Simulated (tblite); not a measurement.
C3H9BO2Si: geometry relaxation

- system: C3H9BO2Si, SMILES C=CBO[SiH2]OC
- method: GFN2-xTB geometry optimisation, gas phase (tblite 0.8.0)

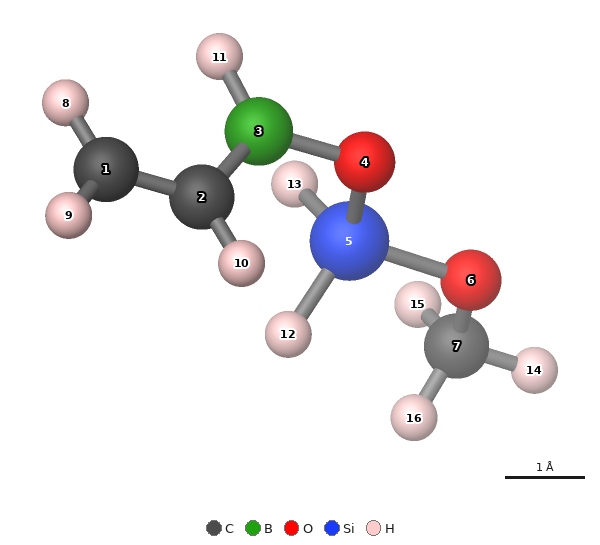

**Figure 1.** The starting structure (ball-and-stick view, seen at a tilt; atoms are numbered from 1 in the order of the input).

Summary

- outcome: converged
- total energy: −604.5506 eV
- hardware: 1 CPU thread, shared host
- wall time: 2.4 s
- peak memory: 0.18 GiB

Input
```
{"job": {"xc": "GFN2-xTB", "basis": "xTB", "kind": "relax"}, "charge": 0, "multiplicity": 1}
C      3.639600     0.200700    -0.345400
C      2.434000     0.574500     0.120500
B      1.447200    -0.482800     0.734200
O      0.152200    -0.033300     1.268000
Si    -0.984300    -0.209800     0.001900
O     -2.549300     0.287800     0.549800
C     -3.459700     0.155800    -0.508700
H      3.957000    -0.830000    -0.326400
H      4.307000     0.947500    -0.754500
H      2.143200     1.613900     0.105000
H      1.744800    -1.620100     0.807200
H     -0.582900     0.634400    -1.140300
H     -1.048800    -1.613700    -0.427100
H     -4.455900     0.470400    -0.147600
H     -3.554500    -0.899200    -0.830300
H     -3.197000     0.812800    -1.350100
```

The first line tells a small driver script what to run in tblite; the rest is the geometry in Å.

Launch command:
```bash
OMP_NUM_THREADS=1 python <driver script> task.json out
```

Log
```
step      E/eV     max force
  0    -603.36075    3.525
  1    -603.73353    2.186
  2    -603.87728    1.475
  3    -603.92514    0.879
  4    -603.95613    0.434
  5    -603.97590    0.388
  6    -603.99163    0.478
  7    -604.02036    0.465
  8    -604.04355    0.338
  9    -604.06114    0.276
 10    -604.07806    0.307
 11    -604.10025    0.410
 12    -604.12647    0.484
 13    -604.15567    0.464
 14    -604.18194    0.397
 15    -604.20392    0.390
 16    -604.23203    0.468
 17    -604.27540    0.495
 18    -604.31316    0.450
 19    -604.32457    0.599
 20    -604.33276    0.481
 21    -604.34270    0.236
 22    -604.35056    0.183
 23    -604.36135    0.310
 24    -604.36986    0.324
 25    -604.37815    0.241
 26    -604.38656    0.226
 27    -604.39694    0.205
 28    -604.40731    0.234
 29    -604.41489    0.233
 30    -604.42056    0.226
 31    -604.42407    0.257
 32    -604.42783    0.226
 33    -604.43184    0.168
 34    -604.43533    0.114
 35    -604.43649    0.089
 36    -604.43762    0.068
 37    -604.43864    0.073
 38    -604.43978    0.086
 39    -604.44080    0.086
 40    -604.44194    0.094
 41    -604.44352    0.101
 42    -604.44557    0.096
 43    -604.44737    0.090
 44    -604.44835    0.053
 45    -604.44886    0.053
 46    -604.44929    0.049
 47    -604.44989    0.055
 48    -604.45081    0.070
 49    -604.45184    0.090
 50    -604.45296    0.089
 51    -604.45396    0.079
 52    -604.45471    0.065
 53    -604.45530    0.062
 54    -604.45590    0.061
 55    -604.45681    0.080
 56    -604.45824    0.092
 57    -604.46038    0.124
 58    -604.46346    0.139
 59    -604.46752    0.152
 60    -604.47098    0.149
 61    -604.47276    0.199
 62    -604.47341    0.281
 63    -604.47688    0.120
 64    -604.47879    0.085
 65    -604.48376    0.206
 66    -604.48622    0.159
 67    -604.48903    0.125
 68    -604.49183    0.104
 69    -604.49266    0.087
 70    -604.49401    0.092
 71    -604.49545    0.085
 72    -604.49634    0.086
 73    -604.49762    0.108
 74    -604.49948    0.107
 75    -604.50088    0.081
 76    -604.50214    0.076
 77    -604.50295    0.103
 78    -604.50384    0.078
 79    -604.50461    0.060
 80    -604.50579    0.070
 81    -604.50637    0.079
 82    -604.50770    0.102
 83    -604.50910    0.115
 84    -604.51068    0.117
 85    -604.51188    0.164
 86    -604.51374    0.148
 87    -604.51533    0.138
 88    -604.51690    0.096
 89    -604.51800    0.101
 90    -604.51923    0.087
 91    -604.52006    0.080
 92    -604.52084    0.106
 93    -604.52159    0.180
 94    -604.52261    0.104
 95    -604.52370    0.069
 96    -604.52473    0.063
 97    -604.52588    0.094
 98    -604.52714    0.109
 99    -604.52837    0.101
100    -604.52982    0.081
101    -604.53097    0.131
102    -604.53214    0.125
103    -604.53350    0.082
104    -604.53481    0.076
105    -604.53561    0.082
106    -604.53681    0.094
107    -604.53790    0.060
108    -604.53869    0.093
109    -604.53920    0.089
110    -604.53955    0.047
111    -604.53986    0.031
112    -604.54009    0.028
113    -604.54024    0.026
114    -604.54035    0.022
115    -604.54043    0.018
116    -604.54048    0.014
117    -604.54052    0.014
118    -604.54056    0.015
119    -604.54060    0.015
120    -604.54064    0.016
121    -604.54070    0.018
122    -604.54077    0.020
123    -604.54083    0.015
124    -604.54087    0.014
125    -604.54090    0.011
126    -604.54092    0.015
127    -604.54095    0.013
128    -604.54096    0.007
129    -604.54097    0.007
130    -604.54097    0.007
131    -604.54098    0.009
132    -604.54099    0.008
133    -604.54099    0.006
134    -604.54100    0.010
135    -604.54102    0.014
136    -604.54104    0.019
137    -604.54109    0.027
138    -604.54117    0.034
139    -604.54129    0.031
140    -604.54144    0.028
141    -604.54163    0.033
142    -604.54185    0.043
143    -604.54211    0.046
144    -604.54234    0.037
145    -604.54252    0.028
146    -604.54267    0.030
147    -604.54278    0.043
148    -604.54292    0.039
149    -604.54305    0.027
150    -604.54316    0.020
151    -604.54320    0.016
152    -604.54328    0.017
153    -604.54338    0.023
154    -604.54351    0.030
155    -604.54363    0.027
156    -604.54364    0.050
157    -604.54381    0.062
158    -604.54393    0.028
159    -604.54407    0.022
160    -604.54424    0.031
161    -604.54438    0.030
162    -604.54461    0.036
163    -604.54514    0.050
164    -604.54543    0.070
165    -604.54574    0.053
166    -604.54602    0.042
167    -604.54628    0.043
168    -604.54644    0.025
169    -604.54657    0.025
170    -604.54663    0.017
171    -604.54666    0.026
172    -604.54670    0.021
173    -604.54674    0.016
174    -604.54679    0.016
175    -604.54682    0.012
176    -604.54685    0.016
177    -604.54689    0.017
178    -604.54695    0.018
179    -604.54701    0.019
180    -604.54705    0.020
181    -604.54710    0.019
182    -604.54717    0.016
183    -604.54728    0.021
184    -604.54740    0.027
185    -604.54753    0.033
186    -604.54767    0.037
187    -604.54777    0.043
188    -604.54796    0.049
189    -604.54815    0.032
190    -604.54836    0.027
191    -604.54841    0.028
192    -604.54852    0.025
193    -604.54867    0.028
194    -604.54876    0.055
195    -604.54889    0.023
196    -604.54895    0.015
197    -604.54899    0.014
198    -604.54901    0.009
199    -604.54904    0.011
200    -604.54906    0.010
201    -604.54907    0.007
202    -604.54908    0.006
203    -604.54909    0.007
204    -604.54910    0.008
205    -604.54911    0.008
206    -604.54912    0.007
207    -604.54914    0.008
208    -604.54916    0.009
209    -604.54918    0.011
210    -604.54920    0.015
211    -604.54922    0.020
212    -604.54925    0.025
213    -604.54930    0.027
214    -604.54935    0.024
215    -604.54941    0.020
216    -604.54946    0.021
217    -604.54952    0.019
218    -604.54961    0.024
219    -604.54973    0.029
220    -604.54987    0.023
221    -604.54997    0.023
222    -604.55005    0.028
223    -604.55012    0.029
224    -604.55022    0.025
225    -604.55028    0.024
226    -604.55033    0.022
227    -604.55036    0.013
228    -604.55038    0.010
229    -604.55043    0.018
230    -604.55047    0.021
231    -604.55051    0.017
232    -604.55054    0.013
233    -604.55056    0.009
234    -604.55057    0.007
235    -604.55058    0.007
236    -604.55059    0.006
237    -604.55060    0.005
238    -604.55060    0.005
239    -604.55061    0.004
240    -604.55061    0.004
241    -604.55061    0.005
242    -604.55062    0.005
243    -604.55062    0.003
244    -604.55062    0.002
```

Trajectory as extended XYZ (Å, eV, eV/Å), 12 frames, from step=0 to step=244
```
16
Properties=species:S:1:pos:R:3:forces:R:3 step=0 energy=-603.36075
C     3.6396    0.2007   -0.3454   -0.7340   0.6760   0.1920
C     2.4340    0.5745    0.1205    0.1560  -1.0600   0.2220
B     1.4472   -0.4828    0.7342   -1.5550   1.1970   1.1250
O     0.1522   -0.0333    1.2680    0.5580  -1.2610  -3.2440
Si   -0.9843   -0.2098    0.0019   -0.2330   0.8770   2.3640
O    -2.5493    0.2878    0.5498    2.2410  -0.8310  -1.2120
C    -3.4597    0.1558   -0.5087   -0.8650   0.0930   0.3440
H     3.9570   -0.8300   -0.3264    0.0220   0.1520  -0.0360
H     4.3070    0.9475   -0.7545    0.1440  -0.2500  -0.0260
H     2.1432    1.6139    0.1050    0.0930   0.0680  -0.0970
H     1.7448   -1.6201    0.8072   -0.2080   0.2060   0.0600
H    -0.5829    0.6344   -1.1403   -0.1040  -0.0580   0.1630
H    -1.0488   -1.6137   -0.4271   -0.0630   0.0950   0.0720
H    -4.4559    0.4704   -0.1476    0.3830  -0.0650   0.0100
H    -3.5545   -0.8992   -0.8303    0.1720   0.5440  -0.0560
H    -3.1970    0.8128   -1.3501   -0.0060  -0.3820   0.1180
16
Properties=species:S:1:pos:R:3:forces:R:3 step=22 energy=-604.35056
C     3.6255    0.2475   -0.2402    0.0950   0.0050   0.0340
C     2.5066    0.6105    0.3760   -0.0290   0.0130  -0.0690
B     1.4912   -0.4373    0.9258   -0.1440  -0.0030  -0.0970
O     0.2152   -0.2740    0.5955    0.0250  -0.1790   0.0280
Si   -0.9448   -0.3524   -0.5003    0.0130  -0.0520  -0.0080
O    -2.2672    0.1687    0.2717    0.0030  -0.0040  -0.0870
C    -3.5188    0.2236   -0.3420    0.0050   0.0220   0.0310
H     3.9951   -0.7661   -0.1750   -0.0890   0.0510  -0.0900
H     4.2159    0.9231   -0.8413    0.0820   0.0470   0.1330
H     2.1778    1.6425    0.3065    0.0600  -0.0130  -0.1260
H     1.8309   -1.4194    1.4854   -0.0600   0.0650   0.0740
H    -0.6626    0.4751   -1.6839    0.0600   0.0130   0.0980
H    -1.1117   -1.7516   -0.9112    0.0450  -0.0170   0.0000
H    -4.2383    0.5928    0.3869   -0.0300   0.0150   0.0090
H    -3.8271   -0.7653   -0.6911   -0.0030   0.0110   0.0440
H    -3.4954    0.8913   -1.2065   -0.0340   0.0260   0.0260
16
Properties=species:S:1:pos:R:3:forces:R:3 step=44 energy=-604.44835
C     3.6625    0.2688   -0.2036   -0.0100   0.0140   0.0300
C     2.4607    0.5706    0.2692   -0.0440  -0.0240  -0.0120
B     1.4371   -0.4459    0.8978   -0.0010  -0.0140   0.0110
O     0.2048   -0.5557    0.4405    0.0360  -0.0280  -0.0050
Si   -0.9383   -0.4451   -0.6782    0.0160  -0.0080   0.0170
O    -2.2020    0.0960    0.1709    0.0080   0.0220   0.0190
C    -3.5157    0.2519   -0.2604   -0.0220   0.0080  -0.0120
H     4.0331   -0.7446   -0.1861    0.0160   0.0350   0.0310
H     4.3233    1.0043   -0.6401   -0.0280  -0.0350  -0.0120
H     2.1327    1.6038    0.1912    0.0110  -0.0200  -0.0210
H     1.7443   -1.1347    1.8091    0.0150   0.0230  -0.0370
H    -0.5761    0.4602   -1.7738   -0.0390   0.0310   0.0190
H    -1.1599   -1.8060   -1.1686    0.0320  -0.0250  -0.0100
H    -4.1090    0.6375    0.5691    0.0250   0.0160   0.0220
H    -3.9359   -0.7031   -0.5835    0.0030  -0.0250  -0.0140
H    -3.5693    0.9508   -1.0973   -0.0180   0.0300  -0.0270
16
Properties=species:S:1:pos:R:3:forces:R:3 step=66 energy=-604.48622
C     3.6480    0.3053   -0.1215    0.1100  -0.0330   0.0790
C     2.3590    0.5070    0.1210   -0.0360   0.0000  -0.0960
B     1.4372   -0.5162    0.8670    0.0120   0.0080  -0.0010
O     0.1803   -0.6771    0.4892    0.1390  -0.0090   0.0760
Si   -0.9296   -0.4280   -0.6412   -0.0050  -0.0900   0.0290
O    -2.2072   -0.0040    0.2515   -0.0920   0.0240  -0.1050
C    -3.4836    0.2697   -0.2371    0.0110   0.0250   0.0160
H     4.1398   -0.5838    0.2479    0.0180   0.0980  -0.0240
H     4.2686    0.9884   -0.6856   -0.0680  -0.0410   0.0120
H     1.8887    1.3937   -0.2971    0.0570  -0.0340   0.0260
H     1.8528   -1.1766    1.7534   -0.0680   0.0130  -0.0420
H    -0.6142    0.6235   -1.6104    0.0230   0.0310  -0.0220
H    -1.0720   -1.7285   -1.3014   -0.0360   0.0380  -0.0100
H    -4.0736    0.6847    0.5793   -0.0540  -0.0380   0.0240
H    -3.9531   -0.6475   -0.6057   -0.0110   0.0820   0.0170
H    -3.4487    0.9985   -1.0530    0.0010  -0.0750   0.0200
16
Properties=species:S:1:pos:R:3:forces:R:3 step=88 energy=-604.51690
C     3.7155    0.3824   -0.0050    0.0090  -0.0820  -0.0110
C     2.3871    0.3388   -0.0490    0.0380   0.0140  -0.0170
B     1.4489   -0.5848    0.7969    0.0380  -0.0470   0.0140
O     0.1715   -0.7086    0.4704    0.0130   0.0150  -0.0040
Si   -0.9546   -0.4116   -0.6368   -0.0190   0.0250  -0.0160
O    -2.2566   -0.0787    0.2615   -0.0230   0.0000  -0.0290
C    -3.5227    0.2854   -0.1933    0.0170  -0.0150  -0.0010
H     4.2879   -0.2441    0.6632   -0.0920   0.0220   0.0180
H     4.3024    1.0193   -0.6517   -0.0270   0.0240   0.0280
H     1.8881    0.9853   -0.7643    0.0380   0.0230  -0.0250
H     1.8460   -1.2046    1.7173    0.0010   0.0270  -0.0010
H    -0.6513    0.7300   -1.5079   -0.0140   0.0000  -0.0180
H    -1.0709   -1.6465   -1.4167   -0.0260   0.0220   0.0250
H    -4.0909    0.6788    0.6507    0.0190  -0.0020   0.0010
H    -4.0486   -0.5800   -0.6048    0.0280  -0.0180   0.0060
H    -3.4592    1.0480   -0.9741   -0.0020  -0.0060   0.0310
16
Properties=species:S:1:pos:R:3:forces:R:3 step=110 energy=-604.53955
C     3.7637    0.4129    0.1278   -0.0340   0.0040  -0.0190
C     2.4913    0.2174   -0.2050   -0.0050   0.0100   0.0210
B     1.4611   -0.5821    0.6610   -0.0150   0.0320  -0.0010
O     0.1890   -0.6598    0.3108    0.0120  -0.0100   0.0360
Si   -1.0042   -0.3661   -0.7195    0.0060   0.0050   0.0060
O    -2.2440   -0.0303    0.2626    0.0010  -0.0010  -0.0030
C    -3.5536    0.2690   -0.1029    0.0020  -0.0090  -0.0070
H     4.1688   -0.0061    1.0344    0.0230  -0.0010   0.0130
H     4.4499    0.9922   -0.4731   -0.0090  -0.0220   0.0030
H     2.1308    0.6639   -1.1260    0.0080   0.0030  -0.0220
H     1.7975   -1.1171    1.6559   -0.0050  -0.0190  -0.0030
H    -0.7446    0.7725   -1.6042    0.0070   0.0310  -0.0350
H    -1.1910   -1.6026   -1.4795   -0.0050  -0.0090   0.0010
H    -4.1007    0.5747    0.7901    0.0250  -0.0150   0.0020
H    -4.0383   -0.6082   -0.5394   -0.0120   0.0060   0.0000
H    -3.5834    1.0785   -0.8367    0.0000  -0.0050   0.0070
16
Properties=species:S:1:pos:R:3:forces:R:3 step=133 energy=-604.54099
C     3.7615    0.4091    0.1318    0.0040  -0.0020   0.0010
C     2.4879    0.2229   -0.2001    0.0000  -0.0060   0.0010
B     1.4531   -0.5691    0.6667   -0.0020   0.0040   0.0000
O     0.1827   -0.6468    0.3128    0.0010   0.0000   0.0020
Si   -0.9980   -0.3589   -0.7342    0.0010   0.0000   0.0000
O    -2.2383   -0.0251    0.2460    0.0010   0.0000   0.0000
C    -3.5548    0.2650   -0.0976    0.0000  -0.0010   0.0000
H     4.1642    0.0019    1.0454    0.0010  -0.0030   0.0030
H     4.4549    0.9689   -0.4783    0.0010   0.0010  -0.0060
H     2.1370    0.6576   -1.1309   -0.0020   0.0000   0.0020
H     1.7854   -1.1147    1.6575    0.0030   0.0050   0.0000
H    -0.7342    0.7730   -1.6293   -0.0020   0.0050  -0.0010
H    -1.1782   -1.6020   -1.4858   -0.0030   0.0010   0.0000
H    -4.0873    0.5547    0.8091   -0.0030  -0.0050  -0.0010
H    -4.0404   -0.6107   -0.5361    0.0000   0.0010  -0.0030
H    -3.6032    1.0833   -0.8204    0.0010  -0.0010   0.0000
16
Properties=species:S:1:pos:R:3:forces:R:3 step=155 energy=-604.54363
C     3.8031    0.2881    0.0569   -0.0090  -0.0080  -0.0160
C     2.5010    0.2124   -0.2010    0.0170   0.0040   0.0060
B     1.4449   -0.4378    0.7520   -0.0130   0.0080   0.0000
O     0.1668   -0.4883    0.4191   -0.0210  -0.0050  -0.0020
Si   -0.9849   -0.2508   -0.6728   -0.0130   0.0090  -0.0080
O    -2.2788    0.0080    0.2591    0.0030  -0.0200   0.0160
C    -3.5987    0.1888   -0.1401    0.0020  -0.0040  -0.0040
H     4.2168   -0.1125    0.9689   -0.0130   0.0060  -0.0050
H     4.5110    0.7416   -0.6208    0.0130   0.0090  -0.0010
H     2.1419    0.6315   -1.1367    0.0130  -0.0170   0.0170
H     1.7624   -0.8991    1.7889    0.0140   0.0020   0.0010
H    -0.7315    0.9017   -1.5438   -0.0010   0.0090   0.0030
H    -1.0953   -1.4868   -1.4497    0.0110  -0.0080  -0.0010
H    -4.2223    0.2444    0.7527    0.0060   0.0030   0.0070
H    -3.9351   -0.6440   -0.7624   -0.0070  -0.0070  -0.0030
H    -3.7089    1.1118   -0.7139   -0.0020   0.0200  -0.0110
16
Properties=species:S:1:pos:R:3:forces:R:3 step=177 energy=-604.54689
C     3.8188    0.2026    0.0122    0.0050  -0.0040   0.0050
C     2.5139    0.1383   -0.2336   -0.0040   0.0000   0.0070
B     1.4382   -0.3267    0.8029   -0.0030  -0.0080   0.0020
O     0.1544   -0.3604    0.4867   -0.0020   0.0010   0.0010
Si   -0.9773   -0.1622   -0.6351   -0.0060  -0.0050   0.0070
O    -2.3164   -0.0821    0.2647    0.0030   0.0000  -0.0040
C    -3.6254    0.1224   -0.1592    0.0090  -0.0010  -0.0010
H     4.2174   -0.0741    0.9753   -0.0010   0.0020  -0.0020
H     4.5436    0.5268   -0.7201   -0.0070   0.0010  -0.0040
H     2.1651    0.4274   -1.2203    0.0020  -0.0010  -0.0060
H     1.7493   -0.6614    1.8894   -0.0040   0.0030  -0.0050
H    -0.7872    1.0700   -1.4061    0.0120   0.0110  -0.0040
H    -0.9650   -1.3433   -1.5017   -0.0020   0.0080   0.0000
H    -4.2833    0.0113    0.7035   -0.0030   0.0110  -0.0040
H    -3.9095   -0.6050   -0.9239    0.0090  -0.0060   0.0030
H    -3.7441    1.1253   -0.5784   -0.0080  -0.0130   0.0070
16
Properties=species:S:1:pos:R:3:forces:R:3 step=199 energy=-604.54904
C     3.8155    0.1088   -0.0377   -0.0030   0.0020  -0.0040
C     2.5053    0.0374   -0.2511    0.0050   0.0010   0.0060
B     1.4347   -0.2378    0.8551    0.0040  -0.0010   0.0050
O     0.1426   -0.2218    0.5685   -0.0050   0.0010   0.0020
Si   -0.9621   -0.0179   -0.5805   -0.0030  -0.0010  -0.0020
O    -2.3295   -0.0842    0.2759    0.0070   0.0010  -0.0060
C    -3.6335    0.0391   -0.1909   -0.0060   0.0030   0.0020
H     4.2270   -0.0297    0.9491    0.0040  -0.0050   0.0070
H     4.5310    0.3090   -0.8217    0.0000  -0.0020  -0.0010
H     2.1439    0.1883   -1.2637   -0.0010   0.0030  -0.0100
H     1.7523   -0.4628    1.9674   -0.0060   0.0020  -0.0060
H    -0.7969    1.2808   -1.2405   -0.0020   0.0000   0.0050
H    -0.8782   -1.1179   -1.5452    0.0040   0.0000  -0.0020
H    -4.3129   -0.2054    0.6264   -0.0030  -0.0040  -0.0010
H    -3.8177   -0.6380   -1.0289    0.0010  -0.0010   0.0110
H    -3.8291    1.0611   -0.5258    0.0040   0.0000  -0.0060
16
Properties=species:S:1:pos:R:3:forces:R:3 step=221 energy=-604.54997
C     3.8100    0.0387   -0.0622   -0.0020   0.0060  -0.0040
C     2.4942    0.0408   -0.2492   -0.0070  -0.0030   0.0040
B     1.4340   -0.1820    0.8780   -0.0080  -0.0090  -0.0030
O     0.1388   -0.1463    0.6051   -0.0070  -0.0060  -0.0010
Si   -0.9572    0.0553   -0.5533   -0.0050  -0.0070   0.0000
O    -2.3311   -0.1072    0.2798    0.0080   0.0000  -0.0110
C    -3.6299   -0.0146   -0.2086    0.0050   0.0070  -0.0030
H     4.2307   -0.1185    0.9181    0.0180  -0.0050  -0.0080
H     4.5173    0.1934   -0.8634    0.0200   0.0020   0.0110
H     2.1212    0.2071   -1.2555   -0.0010  -0.0010   0.0020
H     1.7602   -0.3913    1.9908   -0.0070   0.0100  -0.0100
H    -0.8350    1.3909   -1.1442   -0.0010   0.0080   0.0020
H    -0.8193   -0.9865   -1.5765   -0.0010   0.0060   0.0170
H    -4.3191   -0.2265    0.6095    0.0030   0.0020  -0.0020
H    -3.7956   -0.7325   -1.0158   -0.0060  -0.0040   0.0030
H    -3.8267    0.9883   -0.5962   -0.0090  -0.0050   0.0030
16
Properties=species:S:1:pos:R:3:forces:R:3 step=244 energy=-604.55062
C     3.8231    0.0256   -0.0491    0.0000  -0.0010   0.0000
C     2.5091    0.0483   -0.2496    0.0000  -0.0010   0.0000
B     1.4332   -0.1733    0.8636    0.0000   0.0020   0.0000
O     0.1412   -0.1341    0.5787    0.0010   0.0000  -0.0010
Si   -0.9645    0.0713   -0.5690    0.0000   0.0000   0.0000
O    -2.3318   -0.1040    0.2718    0.0000   0.0000   0.0000
C    -3.6377   -0.0289   -0.1997    0.0010   0.0010   0.0000
H     4.2340   -0.1546    0.9316   -0.0020   0.0010  -0.0010
H     4.5429    0.1824   -0.8389    0.0010   0.0000   0.0000
H     2.1497    0.2339   -1.2575    0.0000   0.0000   0.0000
H     1.7467   -0.3792    1.9805   -0.0010  -0.0010  -0.0010
H    -0.8539    1.4140   -1.1463    0.0020   0.0000   0.0010
H    -0.8267   -0.9628   -1.5986    0.0010  -0.0010   0.0010
H    -4.3140   -0.1937    0.6396   -0.0010  -0.0010   0.0020
H    -3.8203   -0.7885   -0.9641   -0.0010  -0.0010  -0.0010
H    -3.8385    0.9526   -0.6367    0.0000   0.0010   0.0000
```

Hardware used: one thread of Arm Neoverse N1. The machine was shared with other jobs.
